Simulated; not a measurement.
**Molecular dynamics, with input and output: SiNH₇ (part 1 of 4)**

SiNH₇, computed with RKS PBE0/def2-SVP.

It belongs to a series of runs on one base structure; here: dynamics from the highest image of the converged band. Figures and captions count atoms from 1; the log counts them from 0 in places.

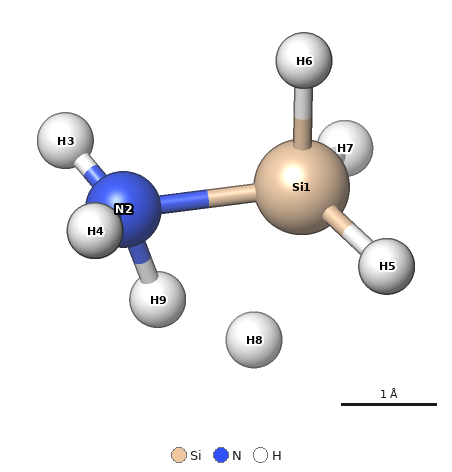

Figure 1. The input geometry (ball-and-stick view, seen at a tilt; atoms are numbered from 1 in the order of the input).

### The input
```yaml
crystal:
  periodic: [false, false, false]
  atoms:
    - { symbol: Si, position_ang: [0.068954, -0.069721, 0.111741] }
    - { symbol: "N", position_ang: [0.14126, -0.266946, 2.003289] }
    - { symbol: H, position_ang: [-0.748126, -0.330102, 2.503658] }
    - { symbol: H, position_ang: [0.748022, 0.406001, 2.475659] }
    - { symbol: H, position_ang: [1.310977, 0.382706, -0.579623] }
    - { symbol: H, position_ang: [-0.736514, 1.226355, 0.166914] }
    - { symbol: H, position_ang: [-0.87053, -0.985123, -0.596374] }
    - { symbol: H, position_ang: [1.027822, -1.62664, 0.524141] }
    - { symbol: H, position_ang: [0.707335, -1.238728, 1.570096] }
basis:
  gaussian: { orbitals: def2-SVP }
hamiltonian:
  xc: pbe0
md:
  timestep: 0.5
  n_steps: 200
  ensemble: nve
  temperature: 100.0
  initial_velocities: maxwell_boltzmann
  seed: 10956
```

Command:
```bash
dft run input.yaml --threads 1 --pin off --max-ram 2048MiB --backend cpu --events-out ev --progress --plain --runs-dir out
```

### The program's output
```
Engine: dft, x86_64-unknown-linux-gnu
Functional definition: PBE0
  parameter a = 0.25
  parameter kappa = 0.804
  parameter beta = 0.06672455060314922
  exchange = (1 - a)*pbe_x(kappa = kappa, mu = beta*pi^2/3) + a*exact_x
  correlation = pbe_c(beta = beta)
720 factors; integrals over basis functions are off by at most 3.6e-4 eV
mean field evaluation 1: about -9467.3563 eV, gradient 4.0e1 eV
mean field evaluation 2: about -9464.4394 eV, gradient 5.3e1 eV
mean field evaluation 4: about -9470.4474 eV, gradient 7.1e-1 eV
mean field evaluation 8: about -9470.4499 eV, gradient 4.6e-3 eV
mean field -9470.44994872 eV, -348.0326163138 hartree, gradient 2.5e-5 eV, S^2 0.000000; 0 other end points of the search recorded, 0 dependent functions left out
the calculation of the forces begins
reference -9470.44997365 eV, -348.0326172302 hartree; 14, 14 occupied and 53, 53 virtual orbitals, 720 factors
md step     0: t =     0.00 fs  T =   100.0 K  F+E_penalty+E_count = -9470.44994872 eV  E_kin = 0.090482 eV  conserved = -9470.35946672 eV  (21 SCF iters)
these checks for a lower state are left out or cut short: starts, cluster_reference, orbital_swaps, neighbouring_geometries, increment
720 factors; integrals over basis functions are off by at most 3.6e-4 eV
mean field evaluation 16: about -9470.4476 eV, gradient 2.7e-2 eV
mean field -9470.44758899 eV, -348.0325295954 hartree, gradient 1.7e-5 eV, S^2 0.000000; 0 other end points of the search recorded, 0 dependent functions left out
the calculation of the forces begins
reference -9470.44761397 eV, -348.0325305133 hartree; 14, 14 occupied and 53, 53 virtual orbitals, 720 factors
md step     1: t =     0.50 fs  T =    97.4 K  F+E_penalty+E_count = -9470.44758899 eV  E_kin = 0.088170 eV  conserved = -9470.35941883 eV  (22 SCF iters)
[... from here on the SCF iterations and repeated set-up lines of each step are left out, up to the last step ...]
md step     2: t =     1.00 fs  T =    91.1 K  F+E_penalty+E_count = -9470.44172154 eV  E_kin = 0.082420 eV  conserved = -9470.35930109 eV  (22 SCF iters)
md step     3: t =     1.50 fs  T =    82.9 K  F+E_penalty+E_count = -9470.43417656 eV  E_kin = 0.075015 eV  conserved = -9470.35916179 eV  (22 SCF iters)
md step     4: t =     2.00 fs  T =    75.3 K  F+E_penalty+E_count = -9470.42713820 eV  E_kin = 0.068088 eV  conserved = -9470.35905015 eV  (22 SCF iters)
md step     5: t =     2.50 fs  T =    70.0 K  F+E_penalty+E_count = -9470.42237392 eV  E_kin = 0.063375 eV  conserved = -9470.35899848 eV  (22 SCF iters)
md step     6: t =     3.00 fs  T =    68.2 K  F+E_penalty+E_count = -9470.42070634 eV  E_kin = 0.061689 eV  conserved = -9470.35901689 eV  (22 SCF iters)
md step     7: t =     3.50 fs  T =    69.4 K  F+E_penalty+E_count = -9470.42185344 eV  E_kin = 0.062763 eV  conserved = -9470.35909089 eV  (22 SCF iters)
md step     8: t =     4.00 fs  T =    72.4 K  F+E_penalty+E_count = -9470.42465851 eV  E_kin = 0.065471 eV  conserved = -9470.35918702 eV  (22 SCF iters)
md step     9: t =     4.50 fs  T =    75.6 K  F+E_penalty+E_count = -9470.42762364 eV  E_kin = 0.068361 eV  conserved = -9470.35926253 eV  (22 SCF iters)
md step    10: t =     5.00 fs  T =    77.7 K  F+E_penalty+E_count = -9470.42958715 eV  E_kin = 0.070308 eV  conserved = -9470.35927874 eV  (22 SCF iters)
md step    11: t =     5.50 fs  T =    78.6 K  F+E_penalty+E_count = -9470.43032426 eV  E_kin = 0.071107 eV  conserved = -9470.35921751 eV  (22 SCF iters)
md step    12: t =     6.00 fs  T =    79.3 K  F+E_penalty+E_count = -9470.43081365 eV  E_kin = 0.071720 eV  conserved = -9470.35909414 eV  (22 SCF iters)
md step    13: t =     6.50 fs  T =    81.8 K  F+E_penalty+E_count = -9470.43297630 eV  E_kin = 0.074017 eV  conserved = -9470.35895901 eV  (22 SCF iters)
md step    14: t =     7.00 fs  T =    88.5 K  F+E_penalty+E_count = -9470.43890345 eV  E_kin = 0.080031 eV  conserved = -9470.35887212 eV  (22 SCF iters)
md step    15: t =     7.50 fs  T =   100.7 K  F+E_penalty+E_count = -9470.44993887 eV  E_kin = 0.091070 eV  conserved = -9470.35886838 eV  (22 SCF iters)
md step    16: t =     8.00 fs  T =   118.5 K  F+E_penalty+E_count = -9470.46615900 eV  E_kin = 0.107227 eV  conserved = -9470.35893158 eV  (22 SCF iters)
md step    17: t =     8.50 fs  T =   141.0 K  F+E_penalty+E_count = -9470.48662398 eV  E_kin = 0.127621 eV  conserved = -9470.35900297 eV  (22 SCF iters)
md step    18: t =     9.00 fs  T =   167.2 K  F+E_penalty+E_count = -9470.51027388 eV  E_kin = 0.151255 eV  conserved = -9470.35901838 eV  (22 SCF iters)
md step    19: t =     9.50 fs  T =   196.7 K  F+E_penalty+E_count = -9470.53692229 eV  E_kin = 0.177976 eV  conserved = -9470.35894624 eV  (22 SCF iters)
md step    20: t =    10.00 fs  T =   230.9 K  F+E_penalty+E_count = -9470.56776763 eV  E_kin = 0.208962 eV  conserved = -9470.35880589 eV  (22 SCF iters)
md step    21: t =    10.50 fs  T =   272.4 K  F+E_penalty+E_count = -9470.60513706 eV  E_kin = 0.246475 eV  conserved = -9470.35866195 eV  (22 SCF iters)
md step    22: t =    11.00 fs  T =   323.7 K  F+E_penalty+E_count = -9470.65153852 eV  E_kin = 0.292934 eV  conserved = -9470.35860479 eV  (22 SCF iters)
md step    23: t =    11.50 fs  T =   386.4 K  F+E_penalty+E_count = -9470.70832895 eV  E_kin = 0.349607 eV  conserved = -9470.35872171 eV  (21 SCF iters)
md step    24: t =    12.00 fs  T =   459.1 K  F+E_penalty+E_count = -9470.77445205 eV  E_kin = 0.415392 eV  conserved = -9470.35905998 eV  (21 SCF iters)
md step    25: t =    12.50 fs  T =   537.4 K  F+E_penalty+E_count = -9470.84585748 eV  E_kin = 0.486291 eV  conserved = -9470.35956637 eV  (21 SCF iters)
md step    26: t =    13.00 fs  T =   615.0 K  F+E_penalty+E_count = -9470.91645531 eV  E_kin = 0.556424 eV  conserved = -9470.36003089 eV  (21 SCF iters)
md step    27: t =    13.50 fs  T =   686.5 K  F+E_penalty+E_count = -9470.98130249 eV  E_kin = 0.621181 eV  conserved = -9470.36012168 eV  (21 SCF iters)
md step    28: t =    14.00 fs  T =   753.3 K  F+E_penalty+E_count = -9471.04121654 eV  E_kin = 0.681571 eV  conserved = -9470.35964510 eV  (21 SCF iters)
md step    29: t =    14.50 fs  T =   824.4 K  F+E_penalty+E_count = -9471.10487979 eV  E_kin = 0.745952 eV  conserved = -9470.35892825 eV  (22 SCF iters)
md step    30: t =    15.00 fs  T =   911.5 K  F+E_penalty+E_count = -9471.18345537 eV  E_kin = 0.824733 eV  conserved = -9470.35872250 eV  (22 SCF iters)
md step    31: t =    15.50 fs  T =  1017.3 K  F+E_penalty+E_count = -9471.27983801 eV  E_kin = 0.920466 eV  conserved = -9470.35937230 eV  (22 SCF iters)
md step    32: t =    16.00 fs  T =  1131.3 K  F+E_penalty+E_count = -9471.38402100 eV  E_kin = 1.023668 eV  conserved = -9470.36035304 eV  (22 SCF iters)
md step    33: t =    16.50 fs  T =  1237.5 K  F+E_penalty+E_count = -9471.48061953 eV  E_kin = 1.119682 eV  conserved = -9470.36093800 eV  (22 SCF iters)
md step    34: t =    17.00 fs  T =  1324.9 K  F+E_penalty+E_count = -9471.55966345 eV  E_kin = 1.198763 eV  conserved = -9470.36090056 eV  (22 SCF iters)
md step    35: t =    17.50 fs  T =  1392.7 K  F+E_penalty+E_count = -9471.62059575 eV  E_kin = 1.260141 eV  conserved = -9470.36045436 eV  (22 SCF iters)
md step    36: t =    18.00 fs  T =  1447.4 K  F+E_penalty+E_count = -9471.66957439 eV  E_kin = 1.309681 eV  conserved = -9470.35989369 eV  (22 SCF iters)
md step    37: t =    18.50 fs  T =  1498.2 K  F+E_penalty+E_count = -9471.71500142 eV  E_kin = 1.355571 eV  conserved = -9470.35943007 eV  (21 SCF iters)
md step    38: t =    19.00 fs  T =  1552.6 K  F+E_penalty+E_count = -9471.76400696 eV  E_kin = 1.404802 eV  conserved = -9470.35920528 eV  (21 SCF iters)
md step    39: t =    19.50 fs  T =  1614.3 K  F+E_penalty+E_count = -9471.82002215 eV  E_kin = 1.460696 eV  conserved = -9470.35932617 eV  (21 SCF iters)
md step    40: t =    20.00 fs  T =  1681.3 K  F+E_penalty+E_count = -9471.88108720 eV  E_kin = 1.521249 eV  conserved = -9470.35983788 eV  (22 SCF iters)
md step    41: t =    20.50 fs  T =  1744.8 K  F+E_penalty+E_count = -9471.93937349 eV  E_kin = 1.578749 eV  conserved = -9470.36062434 eV  (21 SCF iters)
md step    42: t =    21.00 fs  T =  1792.7 K  F+E_penalty+E_count = -9471.98339893 eV  E_kin = 1.622115 eV  conserved = -9470.36128419 eV  (21 SCF iters)
md step    43: t =    21.50 fs  T =  1816.0 K  F+E_penalty+E_count = -9472.00440450 eV  E_kin = 1.643188 eV  conserved = -9470.36121610 eV  (22 SCF iters)
md step    44: t =    22.00 fs  T =  1818.0 K  F+E_penalty+E_count = -9472.00508799 eV  E_kin = 1.644928 eV  conserved = -9470.36015962 eV  (22 SCF iters)
md step    45: t =    22.50 fs  T =  1816.2 K  F+E_penalty+E_count = -9472.00228439 eV  E_kin = 1.643361 eV  conserved = -9470.35892316 eV  (22 SCF iters)
md step    46: t =    23.00 fs  T =  1829.6 K  F+E_penalty+E_count = -9472.01433684 eV  E_kin = 1.655460 eV  conserved = -9470.35887715 eV  (22 SCF iters)
md step    47: t =    23.50 fs  T =  1858.5 K  F+E_penalty+E_count = -9472.04178663 eV  E_kin = 1.681647 eV  conserved = -9470.36013939 eV  (22 SCF iters)
md step    48: t =    24.00 fs  T =  1883.8 K  F+E_penalty+E_count = -9472.06585477 eV  E_kin = 1.704498 eV  conserved = -9470.36135628 eV  (22 SCF iters)
md step    49: t =    24.50 fs  T =  1885.5 K  F+E_penalty+E_count = -9472.06750604 eV  E_kin = 1.706000 eV  conserved = -9470.36150593 eV  (22 SCF iters)
md step    50: t =    25.00 fs  T =  1859.2 K  F+E_penalty+E_count = -9472.04299702 eV  E_kin = 1.682265 eV  conserved = -9470.36073216 eV  (22 SCF iters)
md step    51: t =    25.50 fs  T =  1816.1 K  F+E_penalty+E_count = -9472.00294630 eV  E_kin = 1.643241 eV  conserved = -9470.35970558 eV  (22 SCF iters)
md step    52: t =    26.00 fs  T =  1772.4 K  F+E_penalty+E_count = -9471.96267956 eV  E_kin = 1.603725 eV  conserved = -9470.35895485 eV  (22 SCF iters)
md step    53: t =    26.50 fs  T =  1740.8 K  F+E_penalty+E_count = -9471.93383557 eV  E_kin = 1.575133 eV  conserved = -9470.35870211 eV  (22 SCF iters)
md step    54: t =    27.00 fs  T =  1725.8 K  F+E_penalty+E_count = -9471.92046437 eV  E_kin = 1.561515 eV  conserved = -9470.35894927 eV  (22 SCF iters)
md step    55: t =    27.50 fs  T =  1723.1 K  F+E_penalty+E_count = -9471.91867299 eV  E_kin = 1.559076 eV  conserved = -9470.35959682 eV  (22 SCF iters)
md step    56: t =    28.00 fs  T =  1721.7 K  F+E_penalty+E_count = -9471.91829094 eV  E_kin = 1.557844 eV  conserved = -9470.36044731 eV  (22 SCF iters)
md step    57: t =    28.50 fs  T =  1707.8 K  F+E_penalty+E_count = -9471.90638650 eV  E_kin = 1.545266 eV  conserved = -9470.36112014 eV  (22 SCF iters)
md step    58: t =    29.00 fs  T =  1671.6 K  F+E_penalty+E_count = -9471.87358574 eV  E_kin = 1.512535 eV  conserved = -9470.36105120 eV  (22 SCF iters)
md step    59: t =    29.50 fs  T =  1616.5 K  F+E_penalty+E_count = -9471.82253477 eV  E_kin = 1.462634 eV  conserved = -9470.35990093 eV  (22 SCF iters)
md step    60: t =    30.00 fs  T =  1562.2 K  F+E_penalty+E_count = -9471.77187180 eV  E_kin = 1.413553 eV  conserved = -9470.35831856 eV  (22 SCF iters)
md step    61: t =    30.50 fs  T =  1533.7 K  F+E_penalty+E_count = -9471.74549831 eV  E_kin = 1.387696 eV  conserved = -9470.35780261 eV  (22 SCF iters)
md step    62: t =    31.00 fs  T =  1538.5 K  F+E_penalty+E_count = -9471.75101719 eV  E_kin = 1.392104 eV  conserved = -9470.35891294 eV  (22 SCF iters)
md step    63: t =    31.50 fs  T =  1560.1 K  F+E_penalty+E_count = -9471.77201843 eV  E_kin = 1.411574 eV  conserved = -9470.36044400 eV  (22 SCF iters)
md step    64: t =    32.00 fs  T =  1573.6 K  F+E_penalty+E_count = -9471.78494295 eV  E_kin = 1.423864 eV  conserved = -9470.36107907 eV  (22 SCF iters)
md step    65: t =    32.50 fs  T =  1567.2 K  F+E_penalty+E_count = -9471.77867635 eV  E_kin = 1.418024 eV  conserved = -9470.36065252 eV  (22 SCF iters)
md step    66: t =    33.00 fs  T =  1545.8 K  F+E_penalty+E_count = -9471.75836106 eV  E_kin = 1.398648 eV  conserved = -9470.35971308 eV  (22 SCF iters)
md step    67: t =    33.50 fs  T =  1524.1 K  F+E_penalty+E_count = -9471.73783490 eV  E_kin = 1.379026 eV  conserved = -9470.35880867 eV  (22 SCF iters)
md step    68: t =    34.00 fs  T =  1517.1 K  F+E_penalty+E_count = -9471.73100333 eV  E_kin = 1.372728 eV  conserved = -9470.35827490 eV  (22 SCF iters)
md step    69: t =    34.50 fs  T =  1533.9 K  F+E_penalty+E_count = -9471.74619240 eV  E_kin = 1.387917 eV  conserved = -9470.35827501 eV  (22 SCF iters)
md step    70: t =    35.00 fs  T =  1574.3 K  F+E_penalty+E_count = -9471.78328900 eV  E_kin = 1.424437 eV  conserved = -9470.35885194 eV  (22 SCF iters)
md step    71: t =    35.50 fs  T =  1628.3 K  F+E_penalty+E_count = -9471.83315718 eV  E_kin = 1.473281 eV  conserved = -9470.35987660 eV  (22 SCF iters)
md step    72: t =    36.00 fs  T =  1678.9 K  F+E_penalty+E_count = -9471.88006008 eV  E_kin = 1.519113 eV  conserved = -9470.36094682 eV  (22 SCF iters)
md step    73: t =    36.50 fs  T =  1709.7 K  F+E_penalty+E_count = -9471.90834033 eV  E_kin = 1.546949 eV  conserved = -9470.36139128 eV  (22 SCF iters)
md step    74: t =    37.00 fs  T =  1715.3 K  F+E_penalty+E_count = -9471.91268923 eV  E_kin = 1.552035 eV  conserved = -9470.36065409 eV  (22 SCF iters)
md step    75: t =    37.50 fs  T =  1709.1 K  F+E_penalty+E_count = -9471.90557286 eV  E_kin = 1.546464 eV  conserved = -9470.35910842 eV  (22 SCF iters)
md step    76: t =    38.00 fs  T =  1715.5 K  F+E_penalty+E_count = -9471.91047953 eV  E_kin = 1.552255 eV  conserved = -9470.35822489 eV  (22 SCF iters)
md step    77: t =    38.50 fs  T =  1747.9 K  F+E_penalty+E_count = -9471.94047559 eV  E_kin = 1.581516 eV  conserved = -9470.35895931 eV  (22 SCF iters)
md step    78: t =    39.00 fs  T =  1795.3 K  F+E_penalty+E_count = -9471.98485118 eV  E_kin = 1.624412 eV  conserved = -9470.36043880 eV  (22 SCF iters)
md step    79: t =    39.50 fs  T =  1834.5 K  F+E_penalty+E_count = -9472.02114126 eV  E_kin = 1.659883 eV  conserved = -9470.36125862 eV  (22 SCF iters)
md step    80: t =    40.00 fs  T =  1850.7 K  F+E_penalty+E_count = -9472.03557315 eV  E_kin = 1.674525 eV  conserved = -9470.36104775 eV  (22 SCF iters)
md step    81: t =    40.50 fs  T =  1845.1 K  F+E_penalty+E_count = -9472.02980752 eV  E_kin = 1.669527 eV  conserved = -9470.36028046 eV  (22 SCF iters)
md step    82: t =    41.00 fs  T =  1829.4 K  F+E_penalty+E_count = -9472.01474928 eV  E_kin = 1.655246 eV  conserved = -9470.35950351 eV  (22 SCF iters)
md step    83: t =    41.50 fs  T =  1816.0 K  F+E_penalty+E_count = -9472.00218379 eV  E_kin = 1.643166 eV  conserved = -9470.35901770 eV  (21 SCF iters)
md step    84: t =    42.00 fs  T =  1813.3 K  F+E_penalty+E_count = -9471.99966056 eV  E_kin = 1.640733 eV  conserved = -9470.35892760 eV  (22 SCF iters)
md step    85: t =    42.50 fs  T =  1822.7 K  F+E_penalty+E_count = -9472.00849377 eV  E_kin = 1.649248 eV  conserved = -9470.35924528 eV  (22 SCF iters)
md step    86: t =    43.00 fs  T =  1838.6 K  F+E_penalty+E_count = -9472.02350451 eV  E_kin = 1.663588 eV  conserved = -9470.35991675 eV  (21 SCF iters)
md step    87: t =    43.50 fs  T =  1849.5 K  F+E_penalty+E_count = -9472.03422511 eV  E_kin = 1.673508 eV  conserved = -9470.36071701 eV  (21 SCF iters)
md step    88: t =    44.00 fs  T =  1843.2 K  F+E_penalty+E_count = -9472.02888895 eV  E_kin = 1.667738 eV  conserved = -9470.36115087 eV  (21 SCF iters)
md step    89: t =    44.50 fs  T =  1814.3 K  F+E_penalty+E_count = -9472.00222039 eV  E_kin = 1.641574 eV  conserved = -9470.36064606 eV  (21 SCF iters)
md step    90: t =    45.00 fs  T =  1772.8 K  F+E_penalty+E_count = -9471.96332562 eV  E_kin = 1.604038 eV  conserved = -9470.35928809 eV  (22 SCF iters)
md step    91: t =    45.50 fs  T =  1740.5 K  F+E_penalty+E_count = -9471.93311514 eV  E_kin = 1.574823 eV  conserved = -9470.35829233 eV  (22 SCF iters)
md step    92: t =    46.00 fs  T =  1732.4 K  F+E_penalty+E_count = -9471.92629039 eV  E_kin = 1.567514 eV  conserved = -9470.35877640 eV  (22 SCF iters)
md step    93: t =    46.50 fs  T =  1741.4 K  F+E_penalty+E_count = -9471.93581842 eV  E_kin = 1.575663 eV  conserved = -9470.36015587 eV  (22 SCF iters)
md step    94: t =    47.00 fs  T =  1746.2 K  F+E_penalty+E_count = -9471.94100020 eV  E_kin = 1.580001 eV  conserved = -9470.36099917 eV  (22 SCF iters)
md step    95: t =    47.50 fs  T =  1732.1 K  F+E_penalty+E_count = -9471.92801303 eV  E_kin = 1.567240 eV  conserved = -9470.36077266 eV  (22 SCF iters)
md step    96: t =    48.00 fs  T =  1700.8 K  F+E_penalty+E_count = -9471.89884407 eV  E_kin = 1.538926 eV  conserved = -9470.35991832 eV  (22 SCF iters)
md step    97: t =    48.50 fs  T =  1665.2 K  F+E_penalty+E_count = -9471.86571659 eV  E_kin = 1.506667 eV  conserved = -9470.35904953 eV  (22 SCF iters)
md step    98: t =    49.00 fs  T =  1639.4 K  F+E_penalty+E_count = -9471.84184790 eV  E_kin = 1.483318 eV  conserved = -9470.35853008 eV  (22 SCF iters)
md step    99: t =    49.50 fs  T =  1632.2 K  F+E_penalty+E_count = -9471.83537456 eV  E_kin = 1.476889 eV  conserved = -9470.35848518 eV  (22 SCF iters)
md step   100: t =    50.00 fs  T =  1644.6 K  F+E_penalty+E_count = -9471.84699406 eV  E_kin = 1.488087 eV  conserved = -9470.35890736 eV  (22 SCF iters)
md step   101: t =    50.50 fs  T =  1669.2 K  F+E_penalty+E_count = -9471.86999053 eV  E_kin = 1.510298 eV  conserved = -9470.35969258 eV  (22 SCF iters)
md step   102: t =    51.00 fs  T =  1692.6 K  F+E_penalty+E_count = -9471.89212409 eV  E_kin = 1.531544 eV  conserved = -9470.36058053 eV  (22 SCF iters)
md step   103: t =    51.50 fs  T =  1701.0 K  F+E_penalty+E_count = -9471.90015064 eV  E_kin = 1.539071 eV  conserved = -9470.36107989 eV  (22 SCF iters)
md step   104: t =    52.00 fs  T =  1687.6 K  F+E_penalty+E_count = -9471.88763250 eV  E_kin = 1.527007 eV  conserved = -9470.36062534 eV  (22 SCF iters)
md step   105: t =    52.50 fs  T =  1661.9 K  F+E_penalty+E_count = -9471.86292647 eV  E_kin = 1.503703 eV  conserved = -9470.35922396 eV  (22 SCF iters)
md step   106: t =    53.00 fs  T =  1646.5 K  F+E_penalty+E_count = -9471.84777596 eV  E_kin = 1.489747 eV  conserved = -9470.35802942 eV  (22 SCF iters)
md step   107: t =    53.50 fs  T =  1659.4 K  F+E_penalty+E_count = -9471.85984007 eV  E_kin = 1.501462 eV  conserved = -9470.35837839 eV  (22 SCF iters)
```

Run time: the PBE0/def2-SVP dynamics run behind this (9 atoms in its input) took 4.6 min of wall time on one thread of AMD EPYC 7R43 (Zen 3), with a peak memory of 0.13 GiB. The host was shared with other jobs. The program was a development build.
